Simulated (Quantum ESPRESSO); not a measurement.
# ZrO2, fluorite type, strained in the (001) plane: a series in biaxial strain in the plane, part 6 of 7

Wanted: a table for ZrO2, fluorite type, strained in the (001) plane against biaxial strain in the plane, and what can be fitted to it.

Quantum ESPRESSO 7.5; plane-wave DFT, PBE, GBRV ultrasoft pseudopotentials.

So far. Step 3 (Variable-cell relaxation, -4 %):  The last row is no step: it is a fresh SCF in the final cell with a new plane-wave basis, -2 meV from the row before. Step 6 (Relaxing cell and ions, -3 %):  The last row is no step: it is a fresh SCF in the final cell with a new plane-wave basis, -1 meV from the row before.

### Step 9. Variable-cell relaxation, 3 %

Contents of m7.relax.in:

```
&control
  prefix = 'm7.relax'
  outdir = './out'
  pseudo_dir = './pseudo'
  nstep = 40
  forc_conv_thr = 0.001
  calculation = 'vc-relax'
/
&system
  ibrav = 0
  nat = 6
  ntyp = 2
  ecutwfc = 50
  ecutrho = 250
  occupations = 'fixed'
/
&electrons
  conv_thr = 1e-10
  mixing_beta = 0.6
  electron_maxstep = 120
/
&ions
/
&cell
  cell_dofree = 'z'
  press_conv_thr = 0.3
/
ATOMIC_SPECIES
  Zr  91.2240  zr_pbe_v1.uspp.F.UPF
  O   15.9990  o_pbe_v1.2.uspp.F.UPF
CELL_PARAMETERS angstrom
  3.72551371727000 0.00000000000000 0.00000000000000
  0.00000000000000 3.72551371727000 0.00000000000000
  0.00000000000000 0.00000000000000 5.11520831100000
ATOMIC_POSITIONS crystal
  Zr  0.000000000000 0.000000000000 0.000000000000
  O   0.500000000000 0.000000000000 0.250000000000
  O   0.000000000000 0.500000000000 0.250000000000
  Zr  0.500000000000 0.500000000000 0.500000000000
  O   0.500000000000 0.000000000000 0.750000000000
  O   0.000000000000 0.500000000000 0.750000000000
K_POINTS automatic
  6 6 6 0 0 0
```

Started as:

```console
> OMP_NUM_THREADS=1 mpirun -n 4 pw.x -nk 4 -in m7.relax.in > m7.relax.out
```

What it wrote:

```text
[banner, memory and clock lines left out]
Program PWSCF v.7.5 starts
[...]
Message from routine setup:
[...]
number of electrons       =        48.00
     number of Kohn-Sham states=           24
     kinetic-energy cutoff     =      50.0000  Ry
     charge density cutoff     =     250.0000  Ry
[...]
number of k points=    40
[...]
Dense  grid:    31909 G-vectors     FFT dimensions: (  36,  36,  50)
[...]
negative rho (up, down):  1.213E-01 0.000E+00
     Starting wfcs are   42 randomized atomic wfcs
[...]
negative rho (up, down):  1.249E-01 0.000E+00
[...]
estimated scf accuracy    <       2.39943746 Ry
[...]
negative rho (up, down):  1.259E-01 0.000E+00
[...]
estimated scf accuracy    <       3.32777833 Ry
[...]
negative rho (up, down):  1.272E-01 0.000E+00
[...]
estimated scf accuracy    <       0.01535299 Ry
[...]
negative rho (up, down):  1.286E-01 0.000E+00
[...]
estimated scf accuracy    <       0.03414655 Ry
[...]
negative rho (up, down):  1.291E-01 0.000E+00
[...]
estimated scf accuracy    <       0.00005023 Ry
[...]
negative rho (up, down):  1.291E-01 0.000E+00
[...]
estimated scf accuracy    <       0.00004418 Ry
[...]
negative rho (up, down):  1.291E-01 0.000E+00
[...]
estimated scf accuracy    <       0.00001071 Ry
[...]
negative rho (up, down):  1.291E-01 0.000E+00
[...]
estimated scf accuracy    <       0.00000203 Ry
[...]
negative rho (up, down):  1.291E-01 0.000E+00
[...]
estimated scf accuracy    <       0.00000030 Ry
[...]
negative rho (up, down):  1.291E-01 0.000E+00
[...]
estimated scf accuracy    <       0.00000004 Ry
[...]
negative rho (up, down):  1.291E-01 0.000E+00
[...]
estimated scf accuracy    <          8.7E-09 Ry
[...]
negative rho (up, down):  1.291E-01 0.000E+00
[...]
estimated scf accuracy    <          4.4E-09 Ry
[...]
negative rho (up, down):  1.291E-01 0.000E+00
[...]
estimated scf accuracy    <          2.8E-10 Ry
[...]
negative rho (up, down):  1.291E-01 0.000E+00
[...]
highest occupied level (ev):    11.2825
!    total energy              =    -328.39026688 Ry
     estimated scf accuracy    <          1.5E-12 Ry
[...]
one-electron contribution =     -56.55923677 Ry
     hartree contribution      =      56.72408599 Ry
     xc contribution           =     -64.86129700 Ry
     ewald contribution        =    -263.69381910 Ry
     convergence has been achieved in  14 iterations
     negative rho (up, down):  1.291E-01 0.000E+00
[...]
Total force =     0.000000     Total SCF correction =     0.000004
[...]
negative rho (up, down):  1.291E-01 0.000E+00
[...]
negative rho (up, down):  1.289E-01 0.000E+00
[...]
negative rho (up, down):  1.289E-01 0.000E+00
[...]
estimated scf accuracy    <       0.00003273 Ry
[...]
negative rho (up, down):  1.289E-01 0.000E+00
[...]
estimated scf accuracy    <       0.00000457 Ry
[...]
negative rho (up, down):  1.289E-01 0.000E+00
[...]
estimated scf accuracy    <       0.00000079 Ry
[...]
negative rho (up, down):  1.289E-01 0.000E+00
[...]
estimated scf accuracy    <       0.00000004 Ry
[...]
negative rho (up, down):  1.289E-01 0.000E+00
[...]
estimated scf accuracy    <       0.00000002 Ry
[...]
negative rho (up, down):  1.289E-01 0.000E+00
[...]
estimated scf accuracy    <       0.00000002 Ry
[...]
negative rho (up, down):  1.289E-01 0.000E+00
[...]
estimated scf accuracy    <          7.3E-10 Ry
[...]
negative rho (up, down):  1.289E-01 0.000E+00
[...]
estimated scf accuracy    <          7.4E-10 Ry
[...]
negative rho (up, down):  1.289E-01 0.000E+00
[...]
estimated scf accuracy    <          4.5E-10 Ry
[...]
negative rho (up, down):  1.289E-01 0.000E+00
[...]
estimated scf accuracy    <          2.4E-10 Ry
[...]
negative rho (up, down):  1.289E-01 0.000E+00
[...]
highest occupied level (ev):    11.4629
!    total energy              =    -328.39095742 Ry
     estimated scf accuracy    <          8.2E-12 Ry
[...]
one-electron contribution =     -55.57868849 Ry
     hartree contribution      =      56.46942043 Ry
     xc contribution           =     -64.89534627 Ry
     ewald contribution        =    -264.38634307 Ry
     convergence has been achieved in  11 iterations
     negative rho (up, down):  1.289E-01 0.000E+00
[...]
Total force =     0.000000     Total SCF correction =     0.000000
[...]
negative rho (up, down):  1.289E-01 0.000E+00
[...]
negative rho (up, down):  1.288E-01 0.000E+00
[...]
negative rho (up, down):  1.288E-01 0.000E+00
[...]
estimated scf accuracy    <       0.00000227 Ry
[...]
negative rho (up, down):  1.288E-01 0.000E+00
[...]
estimated scf accuracy    <       0.00000035 Ry
[...]
negative rho (up, down):  1.288E-01 0.000E+00
[...]
estimated scf accuracy    <       0.00000006 Ry
[...]
negative rho (up, down):  1.288E-01 0.000E+00
[...]
estimated scf accuracy    <          2.7E-09 Ry
[...]
negative rho (up, down):  1.288E-01 0.000E+00
[...]
estimated scf accuracy    <          1.7E-09 Ry
[...]
negative rho (up, down):  1.288E-01 0.000E+00
[...]
estimated scf accuracy    <          1.4E-09 Ry
[...]
negative rho (up, down):  1.288E-01 0.000E+00
[...]
estimated scf accuracy    <          4.8E-11 Ry
[...]
negative rho (up, down):  1.288E-01 0.000E+00
[...]
estimated scf accuracy    <          4.7E-11 Ry
[...]
negative rho (up, down):  1.288E-01 0.000E+00
[...]
estimated scf accuracy    <          1.9E-11 Ry
[...]
negative rho (up, down):  1.288E-01 0.000E+00
[...]
estimated scf accuracy    <          2.4E-12 Ry
[...]
negative rho (up, down):  1.288E-01 0.000E+00
[...]
highest occupied level (ev):    11.5107
!    total energy              =    -328.39098757 Ry
     estimated scf accuracy    <          2.1E-13 Ry
[...]
one-electron contribution =     -55.32060069 Ry
     hartree contribution      =      56.40253369 Ry
     xc contribution           =     -64.90429783 Ry
     ewald contribution        =    -264.56862274 Ry
     convergence has been achieved in  11 iterations
     negative rho (up, down):  1.288E-01 0.000E+00
[...]
Total force =     0.000000     Total SCF correction =     0.000000
[...]
negative rho (up, down):  1.288E-01 0.000E+00
[...]
number of electrons       =        48.00
     number of Kohn-Sham states=           24
     kinetic-energy cutoff     =      50.0000  Ry
     charge density cutoff     =     250.0000  Ry
[...]
number of k points=    40
[...]
Dense  grid:    31653 G-vectors     FFT dimensions: (  36,  36,  50)
[...]
negative rho (up, down):  1.211E-01 0.000E+00
     Starting wfcs are   42 randomized atomic wfcs
[...]
negative rho (up, down):  1.246E-01 0.000E+00
[...]
estimated scf accuracy    <       2.34013842 Ry
[...]
negative rho (up, down):  1.258E-01 0.000E+00
[...]
estimated scf accuracy    <       2.98177212 Ry
[...]
negative rho (up, down):  1.272E-01 0.000E+00
[...]
estimated scf accuracy    <       0.01432594 Ry
[...]
negative rho (up, down):  1.283E-01 0.000E+00
[...]
estimated scf accuracy    <       0.04221008 Ry
[...]
negative rho (up, down):  1.290E-01 0.000E+00
[...]
estimated scf accuracy    <       0.00060633 Ry
[...]
negative rho (up, down):  1.289E-01 0.000E+00
[...]
estimated scf accuracy    <       0.00134574 Ry
[...]
negative rho (up, down):  1.288E-01 0.000E+00
[...]
estimated scf accuracy    <       0.00046799 Ry
[...]
negative rho (up, down):  1.288E-01 0.000E+00
[...]
estimated scf accuracy    <       0.00002439 Ry
[...]
negative rho (up, down):  1.288E-01 0.000E+00
[...]
estimated scf accuracy    <       0.00000748 Ry
[...]
negative rho (up, down):  1.288E-01 0.000E+00
[...]
estimated scf accuracy    <       0.00000009 Ry
[...]
negative rho (up, down):  1.288E-01 0.000E+00
[...]
estimated scf accuracy    <       0.00000006 Ry
[...]
negative rho (up, down):  1.288E-01 0.000E+00
[...]
estimated scf accuracy    <       0.00000004 Ry
[...]
negative rho (up, down):  1.288E-01 0.000E+00
[...]
estimated scf accuracy    <          2.4E-09 Ry
[...]
negative rho (up, down):  1.288E-01 0.000E+00
[...]
estimated scf accuracy    <          1.5E-10 Ry
[...]
negative rho (up, down):  1.288E-01 0.000E+00
[...]
estimated scf accuracy    <          3.9E-11 Ry
[...]
negative rho (up, down):  1.288E-01 0.000E+00
[...]
estimated scf accuracy    <          7.5E-12 Ry
[...]
negative rho (up, down):  1.288E-01 0.000E+00
[...]
estimated scf accuracy    <          1.5E-12 Ry
[...]
negative rho (up, down):  1.288E-01 0.000E+00
[...]
estimated scf accuracy    <          1.8E-12 Ry
[...]
negative rho (up, down):  1.288E-01 0.000E+00
[...]
highest occupied level (ev):    11.5109
!    total energy              =    -328.39090868 Ry
     estimated scf accuracy    <          9.9E-13 Ry
[...]
one-electron contribution =     -55.32048190 Ry
     hartree contribution      =      56.40246912 Ry
     xc contribution           =     -64.90427316 Ry
     ewald contribution        =    -264.56862274 Ry
     convergence has been achieved in  19 iterations
     negative rho (up, down):  1.288E-01 0.000E+00
[...]
Total force =     0.000000     Total SCF correction =     0.000000
[...]
negative rho (up, down):  1.288E-01 0.000E+00
[...]
```

Elapsed: 39 s, on 4 MPI ranks of AMD EPYC 9R14 (Zen 4), shared host; peak memory 0.43 GiB.

The steps of the relaxation:

| step | energy less that of the first step (eV) | largest force (eV/Å) | volume (Å³) |
| --- | --- | --- | --- |
| 1 | 0.0000 | 0.0000 | 71.00 |
| 2 | -0.0094 | 0.0000 | 70.45 |
| 3 | -0.0098 | 0.0000 | 70.31 |
| 4 | -0.0087 | 0.0000 | 70.31 |

| conventional cell, symmetrised | before | after | change |
| --- | --- | --- | --- |
| a (Å) | 3.726 | 3.726 | -0.0 % |
| b (Å) | 3.726 | 3.726 | -0.0 % |
| c (Å) | 5.115 | 5.065 | -1.0 % |
| volume (Å³/atom) | 11.83 | 11.72 | -1.0 % |

 The last row is no step: it is a fresh SCF in the final cell with a new plane-wave basis, +1 meV from the row before.

Numbers from this step:

```
free energy                    : -4467.9859 eV
valence top, on the run's zero : 11.51 eV
```

### Step 10. Self-consistent run, 3 %

Contents of m7.scf.in:

```
&control
  prefix = 'm7.scf'
  outdir = './out'
  pseudo_dir = './pseudo'
  calculation = 'scf'
  tprnfor = .true.
/
&system
  ibrav = 0
  nat = 6
  ntyp = 2
  ecutwfc = 40
  ecutrho = 200
  occupations = 'fixed'
  nbnd = 28
/
&electrons
  conv_thr = 1e-09
  mixing_beta = 0.6
  electron_maxstep = 120
/
ATOMIC_SPECIES
  Zr  91.2240  zr_pbe_v1.uspp.F.UPF
  O   15.9990  o_pbe_v1.2.uspp.F.UPF
CELL_PARAMETERS angstrom
  3.72551371700000 0.00000000000000 0.00000000000000
  0.00000000000000 3.72551371700000 0.00000000000000
  0.00000000000000 0.00000000000000 5.06547017200000
ATOMIC_POSITIONS crystal
  Zr  0.000000000000 0.000000000000 0.000000000000
  O   0.500000000000 0.000000000000 0.250000006400
  O   0.000000000000 0.500000000000 0.250000006400
  Zr  0.500000000000 0.500000000000 0.500000000000
  O   0.500000000000 0.000000000000 0.749999993600
  O   0.000000000000 0.500000000000 0.749999993600
K_POINTS automatic
  6 6 6 0 0 0
```

Started as:

```console
> OMP_NUM_THREADS=1 mpirun -n 4 pw.x -nk 4 -in m7.scf.in > m7.scf.out
```

What it wrote:

```text
[banner, memory and clock lines left out]
Program PWSCF v.7.5 starts
[...]
Message from routine setup:
[...]
number of electrons       =        48.00
     number of Kohn-Sham states=           28
     kinetic-energy cutoff     =      40.0000  Ry
     charge density cutoff     =     200.0000  Ry
[...]
number of k points=    40
[...]
Dense  grid:    22675 G-vectors     FFT dimensions: (  32,  32,  45)
[...]
negative rho (up, down):  1.266E-01 0.000E+00
     Starting wfcs are   42 randomized atomic wfcs
[...]
negative rho (up, down):  1.309E-01 0.000E+00
[...]
estimated scf accuracy    <       2.38718171 Ry
[...]
negative rho (up, down):  1.317E-01 0.000E+00
[...]
estimated scf accuracy    <       3.45543086 Ry
[...]
negative rho (up, down):  1.332E-01 0.000E+00
[...]
estimated scf accuracy    <       0.02248574 Ry
[...]
negative rho (up, down):  1.347E-01 0.000E+00
[...]
estimated scf accuracy    <       0.02417986 Ry
[...]
negative rho (up, down):  1.356E-01 0.000E+00
[...]
estimated scf accuracy    <       0.00010207 Ry
[...]
negative rho (up, down):  1.353E-01 0.000E+00
[...]
estimated scf accuracy    <       0.00080136 Ry
[...]
negative rho (up, down):  1.353E-01 0.000E+00
[...]
estimated scf accuracy    <       0.00006710 Ry
[...]
negative rho (up, down):  1.354E-01 0.000E+00
[...]
estimated scf accuracy    <       0.00005732 Ry
[...]
negative rho (up, down):  1.354E-01 0.000E+00
[...]
estimated scf accuracy    <       0.00000490 Ry
[...]
negative rho (up, down):  1.354E-01 0.000E+00
[...]
estimated scf accuracy    <       0.00000564 Ry
[...]
negative rho (up, down):  1.354E-01 0.000E+00
[...]
estimated scf accuracy    <       0.00000072 Ry
[...]
negative rho (up, down):  1.354E-01 0.000E+00
[...]
estimated scf accuracy    <          8.4E-09 Ry
[...]
negative rho (up, down):  1.354E-01 0.000E+00
[...]
highest occupied, lowest unoccupied level (ev):    11.5117   14.2502
!    total energy              =    -328.38952773 Ry
     estimated scf accuracy    <          1.0E-10 Ry
[...]
one-electron contribution =     -55.31925074 Ry
     hartree contribution      =      56.40216235 Ry
     xc contribution           =     -64.90381659 Ry
     ewald contribution        =    -264.56862275 Ry
     convergence has been achieved in  13 iterations
     negative rho (up, down):  1.354E-01 0.000E+00
[...]
Total force =     0.000006     Total SCF correction =     0.000010
[...]
```

Elapsed: 8.1 s, on 4 MPI ranks; peak memory 0.35 GiB.

This step gave:

- free energy: -4467.9671 eV
- conduction bottom, on the run's zero: 14.25 eV
- gap by band count: 2.738 eV

### Step 11. Complex band structure, 3 %

Contents of m7.cbs.in:

```
&inputcond
  outdir = './out'
  prefixl = 'm7.scf'
  band_file = 'm7.cbs'
  ikind = 0
  ewind = 4.0
  epsproj = 1e-05
  nz1 = 7
  energy0 = 5.55
  denergy = -0.15
/
3
  0.00000000 0.00000000 1.00000000
  0.50000000 0.00000000 1.00000000
  0.50000000 0.50000000 1.00000000
45
```

Started as:

```console
> OMP_NUM_THREADS=1 mpirun -n 4 pwcond.x -in m7.cbs.in > m7.cbs.out
```

What it wrote:

```text
[banner, memory and clock lines left out]
Program PWCOND v.7.5 starts
[citation notice left out]

[...]
./out/m7.scf.save/

[...]
negative rho (up, down):  1.354E-01 0.000E+00
     Reading collected, re-writing distributed wavefunctions

===== INPUT FILE containing the left lead =====

     GEOMETRY:

     lattice parameter (alat)  =       7.0402  a.u.
     the volume                =     474.4481 (a.u.)^3
     the cross section         =      49.5644 (a.u.)^2
     l of the unit cell        =       1.3597 (alat)
[...]
0.0808123   0.0000000   5.4000000
 Left moving states:
   k1(2pi/a)   k2(2pi/a)   E-Ef (eV)
  -0.0808123   0.0000000   5.4000000
[... further energies and points left out ...]
---  E-Ef =   -0.9000000  k =    0.5000000   0.5000000
---  ie =         44  ik =          3
 Nchannels of the left tip =            0
 Right moving states:
   k1(2pi/a)   k2(2pi/a)   E-Ef (eV)
 Left moving states:
   k1(2pi/a)   k2(2pi/a)   E-Ef (eV)

---  E-Ef =   -1.0500000  k =    0.5000000   0.5000000
---  ie =         45  ik =          3
 Nchannels of the left tip =            0
 Right moving states:
   k1(2pi/a)   k2(2pi/a)   E-Ef (eV)
 Left moving states:
   k1(2pi/a)   k2(2pi/a)   E-Ef (eV)

[...]
```

Wall time 80 s (4 MPI ranks); peak memory 0.31 GiB; 5.3 min of CPU time.

K across = (0, 0) in the cell's reciprocal vectors; values within 0.0025 1/Å of each other count once, columns are sorted by size at each energy, a dash where no further value was kept. Table of Im kz of the slowest decaying states by energy, zero at the highest filled level of the SCF mesh:

| energy (eV) | decay 1 (Å⁻¹) | decay 2 (Å⁻¹) | decay 3 (Å⁻¹) |
| --- | --- | --- | --- |
| -1.050 | 0.344 | 0.946 | 1.02 |
| -0.450 | 0.024 | 0.445 | 0.897 |
| 0.000 | 0.014 | 0.163 | 0.551 |
| 0.450 | 0.175 | 0.216 | 0.615 |
| 1.050 | 0.25 | 0.256 | 0.668 |
| 1.500 | 0.269 | 0.283 | 0.686 |
| 1.950 | 0.266 | 0.304 | 0.616 |
| 2.550 | 0.223 | 0.316 | 0.489 |
| 3.000 | 0.047 | 0.318 | 0.335 |
| 3.450 | 0.309 | 0.448 | 0.72 |
| 4.050 | 0.269 | 0.281 | 0.384 |
| 4.500 | 0.241 | 0.341 | 0.347 |
| 4.950 | 0.17 | 0.291 | 0.417 |
| 5.550 | 0.185 | 0.447 | 0.583 |

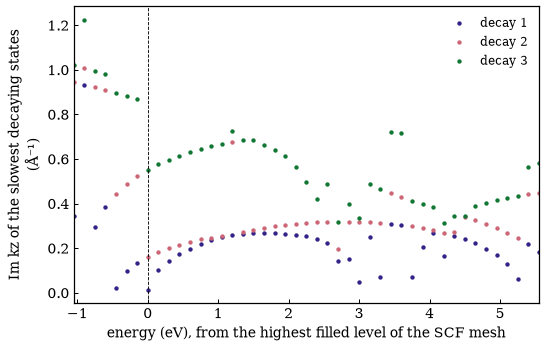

Im kz of the slowest decaying states against energy.

[end of part 6 of 7]

[Logs are printed without paths, hosts, clocks, repeated set-up lines and the standing remarks that a program may print on its own settings, such as how far it seeks lower states.]

[Hosts, paths, dates, database ids (printed as entryN), source tags and the programs' standing remarks are cut or masked in the printed files.]

[Maps of the electrostatic potential energy from the unnamed code leave out the sawtooth potential of an applied field or a dipole correction, so their vacuum need not be flat; planar profiles and work functions include it.]
